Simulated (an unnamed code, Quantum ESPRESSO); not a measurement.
# ZnS (F-43m): Raman and infrared activity

Which lines does ZnS (F-43m) show in Raman and infrared spectra?

Program: Quantum ESPRESSO 8.0 development, patched. Level of theory: DFT LDA, scalar-relativistic, plane waves, PseudoDojo norm-conserving pseudopotentials. Results are calculated unless marked as measured.

The database entry behind the starting cell differs from later determinations by our own check (about 0.1 % short), so it need not match the best structure at ambient conditions.

### 1. The structure

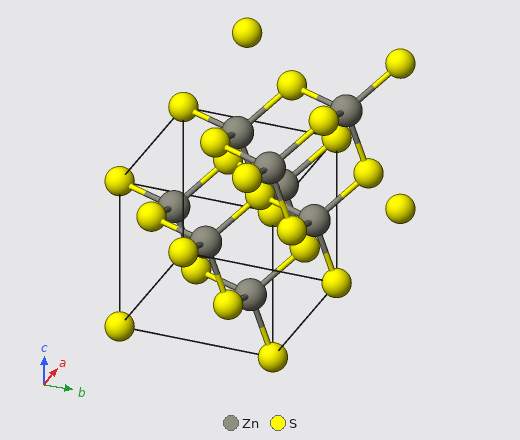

The starting structure, seen from a free direction (zinc grey, sulfur yellow). 2×1×1 cells are drawn. This picture shows the conventional cell, with its axes. Bonds to atoms that aren't drawn are left out. Some periodic images of atoms are drawn too.

As a file:

```
Zn S
1.0
    -2.70200    0.00000    2.70200
     0.00000    2.70200    2.70200
    -2.70200    2.70200    0.00000
Zn S
1 1
Cartesian
  -1.3510 1.3510 1.3510
  0.0000 0.0000 0.0000
```

### 2. A first look

Before anything dear is run, a loose run with smearing shows whether this is a metal and how far the cell is from rest.

Contents of probe.in:

```
&control
   calculation = 'scf'
   prefix = 'x'
   outdir = './tmp'
   pseudo_dir = './pseudo'
   tprnfor = .true.
   tstress = .true.
   verbosity = 'high'
/
&system
   ibrav = 2
   celldm(1) = 10.21207998
   nat = 2
   ntyp = 2
   ecutwfc = 84.0
   occupations = 'smearing'
   smearing = 'gaussian'
   degauss = 0.01
/
&electrons
   conv_thr = 1.0d-07
   mixing_beta = 0.7
   electron_maxstep = 100
/
ATOMIC_SPECIES
 Zn     65.3800  Zn.upf
 S      32.0600  S.upf
ATOMIC_POSITIONS crystal
 Zn     0.250000000   0.250000000   0.250000000
 S      0.000000000   0.000000000   0.000000000
K_POINTS automatic
 6 6 6 0 0 0
```

Run with:

```bash
OMP_NUM_THREADS=1 mpirun -n 4 pw.x -nk 4 -in probe.in > probe.out
```

The program printed:

```text
[banners, grids, parts of the stress and lines that vanish by symmetry left out]
Program PWSCF v.8.0dev
     WARNING: in Zn.upf r*V + 2Z of the local potential grows by 2.5E-04 Ry bohr beyond 6 bohr.
     This is noise, and it is removed from  9.08 to  12.95 bohr, as mend_local_tail asks.
[...]
kinetic-energy cutoff     =      84.0000  Ry
     charge density cutoff     =     336.0000  Ry
     scf convergence threshold =      1.0E-07
[...]
Exchange-correlation= SLA-PW-NOGX-NOGC
                           (   1   4   0   0   0   0   0)
[...]
24 Sym. Ops. (no inversion) found
[...]
(     0          1          0      )
                  (     0          0          1      )
[...]
(  0.0000000  1.0000000  0.0000000 )
                  (  0.0000000  0.0000000  1.0000000 )
[...]
(  0.0000000  1.0000000  0.0000000 )
[...]
(    -1          0          1      )
                  (    -1          0          0      )
[...]
(  0.0000000  0.0000000  1.0000000 )
                  (  0.0000000 -1.0000000  0.0000000 )
[...]
number of k points=    16  Gaussian smearing, width (Ry)=  0.0100
[...]
End of self-consistent calculation
[...]
the Fermi energy is     8.2184 ev
!    total energy              =    -440.07894004 Ry
[...]
convergence has been achieved in   7 iterations
[...]
atom    1 type  1   force =     0.00000000    0.00000000    0.00000000
     atom    2 type  2   force =     0.00000000    0.00000000   -0.00000000
[...]
Total force =     0.000000     Total SCF correction =     0.000000
[...]
total   stress  (Ry/bohr**3)                   (kbar)     P=      -45.64
[...]
XML data file, charge density, pseudopotentials, collected wavefunctions

   JOB DONE.
```

Run time: 12 s. Hardware: 4 MPI ranks of Intel Xeon at 2.50GHz (Skylake/Cascade Lake), shared host; 44 s of CPU time.

This step gave:

- volume per atom: 19.73 Å³
- pressure: -4.564 GPa
- gap on the k-mesh: 1.857 eV

A gap of 1.9 eV opens on this mesh, so the crystal is taken as an insulator; the start stands at -4.6 GPa.

### 3. Relaxation

The relaxation runs at a cutoff a fifth above that of the response, since stress converges more slowly with the basis than frequencies do. Forces and stress are brought to rest with tight thresholds.

Contents of relax.in:

```
&control
   calculation = 'vc-relax'
   prefix = 'x'
   outdir = './tmp'
   pseudo_dir = './pseudo'
   tprnfor = .true.
   tstress = .true.
   forc_conv_thr = 2.0d-05
   etot_conv_thr = 1.0d-07
   nstep = 40
/
&system
   ibrav = 2
   celldm(1) = 10.21207998
   nat = 2
   ntyp = 2
   ecutwfc = 101
   occupations = 'fixed'
   nbnd = 15
/
&electrons
   conv_thr = 1.0d-11
   mixing_beta = 0.7
   electron_maxstep = 100
/
&ions
/
&cell
   press_conv_thr = 0.2
/
ATOMIC_SPECIES
 Zn     65.3800  Zn.upf
 S      32.0600  S.upf
ATOMIC_POSITIONS crystal
 Zn     0.250000000   0.250000000   0.250000000
 S      0.000000000   0.000000000   0.000000000
K_POINTS automatic
 8 8 8 0 0 0
```

Run with:

```bash
OMP_NUM_THREADS=1 mpirun -n 4 pw.x -nk 4 -in relax.in > relax.out
```

The program printed:

```text
[banners, grids, parts of the stress and lines that vanish by symmetry left out]
[banner, memory and clock lines left out]
Program PWSCF v.8.0dev

[...]
kinetic-energy cutoff     =     101.0000  Ry
     charge density cutoff     =     404.0000  Ry
     scf convergence threshold =      1.0E-11
[...]
energy convergence thresh.=      1.0E-07
     force convergence thresh. =      2.0E-05
     press convergence thresh. =      2.0E-01
     Exchange-correlation= SLA-PW-NOGX-NOGC
                           (   1   4   0   0   0   0   0)
[...]
24 Sym. Ops. (no inversion) found
[...]
number of k points=    29
[...]
End of self-consistent calculation
[...]
highest occupied, lowest unoccupied level (ev):     7.0305    8.8888
!    total energy              =    -440.07920735 Ry
[...]
convergence has been achieved in   9 iterations
[...]
atom    1 type  1   force =     0.00000000    0.00000000    0.00000000
     atom    2 type  2   force =     0.00000000    0.00000000    0.00000000
     Total force =     0.000000     Total SCF correction =     0.000000
[...]
total   stress  (Ry/bohr**3)                   (kbar)     P=      -46.19
[...]
number of bfgs steps    =   0
[...]
CELL_PARAMETERS (alat= 10.21207998)
[...]
ATOMIC_POSITIONS (crystal)
Zn               0.2500000000        0.2500000000        0.2500000000
S                0.0000000000        0.0000000000        0.0000000000
[...]
New effective cutoffs (rho, wfc):  410.34  102.60
[...]
End of self-consistent calculation
[...]
highest occupied, lowest unoccupied level (ev):     7.3783    9.3405
!    total energy              =    -440.08082362 Ry
[...]
convergence has been achieved in   8 iterations
[...]
atom    1 type  1   force =     0.00000000    0.00000000    0.00000000
     atom    2 type  2   force =    -0.00000000    0.00000000   -0.00000000
     Total force =     0.000000     Total SCF correction =     0.000000
[...]
total   stress  (Ry/bohr**3)                   (kbar)     P=      -29.87
[...]
number of bfgs steps    =   1
[...]
CELL_PARAMETERS (alat= 10.21207998)
[...]
ATOMIC_POSITIONS (crystal)
Zn               0.2500000000        0.2500000000        0.2500000000
S               -0.0000000000       -0.0000000000        0.0000000000
[...]
New effective cutoffs (rho, wfc):  420.25  105.08
[...]
End of self-consistent calculation
[...]
highest occupied, lowest unoccupied level (ev):     7.9233   10.0452
!    total energy              =    -440.08182763 Ry
[...]
convergence has been achieved in   9 iterations
[...]
atom    1 type  1   force =    -0.00000000    0.00000000   -0.00000000
     atom    2 type  2   force =    -0.00000000    0.00000000    0.00000000
     Total force =     0.000000     Total SCF correction =     0.000000
[...]
total   stress  (Ry/bohr**3)                   (kbar)     P=       -1.47
[...]
number of bfgs steps    =   2
[...]
CELL_PARAMETERS (alat= 10.21207998)
[...]
ATOMIC_POSITIONS (crystal)
[...]
New effective cutoffs (rho, wfc):  420.76  105.21
[...]
End of self-consistent calculation
[...]
highest occupied, lowest unoccupied level (ev):     7.9516   10.0817
!    total energy              =    -440.08182976 Ry
[...]
convergence has been achieved in   7 iterations
[...]
atom    1 type  1   force =     0.00000000    0.00000000   -0.00000000
     atom    2 type  2   force =    -0.00000000    0.00000000   -0.00000000
     Total force =     0.000000     Total SCF correction =     0.000000
[...]
total   stress  (Ry/bohr**3)                   (kbar)     P=        0.10
[...]
number of bfgs steps    =   3
[...]
CELL_PARAMETERS (alat= 10.21207998)
[...]
ATOMIC_POSITIONS (crystal)
[...]
New effective cutoffs (rho, wfc):  420.73  105.20
[...]
End of self-consistent calculation
[...]
highest occupied, lowest unoccupied level (ev):     7.9498   10.0794
!    total energy              =    -440.08182977 Ry
[...]
convergence has been achieved in   5 iterations
[...]
atom    1 type  1   force =    -0.00000000   -0.00000000    0.00000000
     atom    2 type  2   force =     0.00000000    0.00000000   -0.00000000
     Total force =     0.000000     Total SCF correction =     0.000000
[...]
total   stress  (Ry/bohr**3)                   (kbar)     P=       -0.00
[...]
bfgs converged in   5 scf cycles and   4 bfgs steps
[...]
End of BFGS Geometry Optimization
     Final enthalpy           =    -440.0818297688 Ry
     File ./tmp/x.bfgs deleted, as requested
[...]
CELL_PARAMETERS (alat= 10.21207998)
[...]
ATOMIC_POSITIONS (crystal)
Zn               0.2500000000        0.2500000000        0.2500000000
S               -0.0000000000       -0.0000000000        0.0000000000
[...]
Final scf calculation at the relaxed structure.
[...]
kinetic-energy cutoff     =     101.0000  Ry
     charge density cutoff     =     404.0000  Ry
     scf convergence threshold =      1.0E-13
[...]
press convergence thresh. =      2.0E-01
     Exchange-correlation= SLA-PW-NOGX-NOGC
                           (   1   4   0   0   0   0   0)
[...]
24 Sym. Ops. (no inversion) found
[...]
number of k points=    29
[...]
End of self-consistent calculation
[...]
highest occupied, lowest unoccupied level (ev):     7.9498   10.0794
!    total energy              =    -440.08182795 Ry
[...]
convergence has been achieved in  13 iterations
[...]
atom    1 type  1   force =     0.00000000    0.00000000    0.00000000
     atom    2 type  2   force =    -0.00000000   -0.00000000   -0.00000000
     Total force =     0.000000     Total SCF correction =     0.000000
[...]
total   stress  (Ry/bohr**3)                   (kbar)     P=        0.01
[...]
XML data file, charge density, pseudopotentials, collected wavefunctions
```

Run time: 2.1 min. Hardware: 4 MPI ranks.

The steps of the relaxation:

```tsv
step	energy less that of the first step (eV)	largest force (eV/Å)	pressure (GPa)	volume (Å³)
1	0.0000	0.0000	-4.62	39.45
2	-0.0220	0.0000	-2.99	38.53
3	-0.0357	0.0000	-0.15	37.18
4	-0.0357	0.0000	0.01	37.11
5	-0.0357	0.0000	0.00	37.11
6	-0.0357	0.0000	0.00	37.11
```

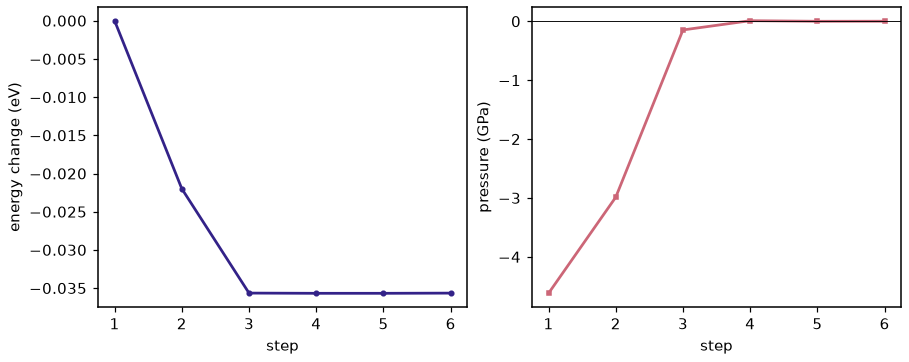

Energy and pressure along the relaxation.

```tsv
conventional cell, symmetrised	before	after	change
a (Å)	5.404	5.295	-2.0 %
b (Å)	5.404	5.295	-2.0 %
c (Å)	5.404	5.295	-2.0 %
volume (Å³/atom)	19.73	18.56	-5.9 %
```

The relaxed structure:

```xyz
2
Lattice="-2.6475 0.0000 2.6475 0.0000 2.6475 2.6475 -2.6475 2.6475 0.0000" Properties=species:S:1:pos:R:3 pbc="T T T"
Zn   -1.3237    1.3237    1.3237
S     0.0000    0.0000    0.0000
```

The last row of the table of steps is pw.x's closing run on a basis chosen anew for the final cell, so its energy can jump.

Read from the output:

| Quantity | Value |
| --- | --- |
| volume per atom | 18.56 Å³ |
| pressure | 0.001 GPa |
| gap on the k-mesh | 2.130 eV |

The volume changes by -5.9 % from the cell with which this run began.

### 4. Self-consistent run for the response

The response is built on this ground state, so it is converged far tighter than an energy would need. With a gap, occupations are fixed, which also allows the response to an electric field.

Contents of scf.in:

```
&control
   calculation = 'scf'
   prefix = 'x'
   outdir = './tmp'
   pseudo_dir = './pseudo'
   tprnfor = .true.
   tstress = .true.
/
&system
   ibrav = 2
   celldm(1) = 10.00599032
   nat = 2
   ntyp = 2
   ecutwfc = 84.0
   occupations = 'fixed'
   nbnd = 15
/
&electrons
   conv_thr = 1.0d-12
   mixing_beta = 0.7
   electron_maxstep = 100
/
ATOMIC_SPECIES
 Zn     65.3800  Zn.upf
 S      32.0600  S.upf
ATOMIC_POSITIONS crystal
 Zn     0.250000000   0.250000000   0.250000000
 S      0.000000000   0.000000000   0.000000000
K_POINTS automatic
 8 8 8 0 0 0
```

Run with:

```bash
OMP_NUM_THREADS=1 mpirun -n 4 pw.x -nk 4 -in scf.in > scf.out
```

The program printed:

```text
[banners, grids, parts of the stress and lines that vanish by symmetry left out]
[banner, memory and clock lines left out]
Program PWSCF v.8.0dev

[...]
kinetic-energy cutoff     =      84.0000  Ry
     charge density cutoff     =     336.0000  Ry
     scf convergence threshold =      1.0E-12
[...]
Exchange-correlation= SLA-PW-NOGX-NOGC
                           (   1   4   0   0   0   0   0)
[...]
24 Sym. Ops. (no inversion) found
[...]
number of k points=    29
[...]
End of self-consistent calculation
[...]
highest occupied, lowest unoccupied level (ev):     7.9498   10.0795
!    total energy              =    -440.08181367 Ry
[...]
convergence has been achieved in  10 iterations
[...]
atom    1 type  1   force =    -0.00000000    0.00000000   -0.00000000
     atom    2 type  2   force =     0.00000000    0.00000000    0.00000000
     Total force =     0.000000     Total SCF correction =     0.000000
[...]
total   stress  (Ry/bohr**3)                   (kbar)     P=        0.00
[...]
XML data file, charge density, pseudopotentials, collected wavefunctions
```

Wall time 26 s (4 MPI ranks).

Numbers from this step:

- pressure: 0 GPa

The cell stands at 0 GPa, close enough for phonons.

(Part 1 of 3 ends here.)

[Host names and launcher messages were left out of these logs when they were recorded.]

[Logs are printed without paths, hosts, clocks, repeated set-up lines and the standing remarks that a program may print on its own settings, such as how far it seeks lower states.]

[Hosts, paths, dates, database ids (printed as entryN), source tags and the programs' standing remarks are cut or masked in the printed files.]
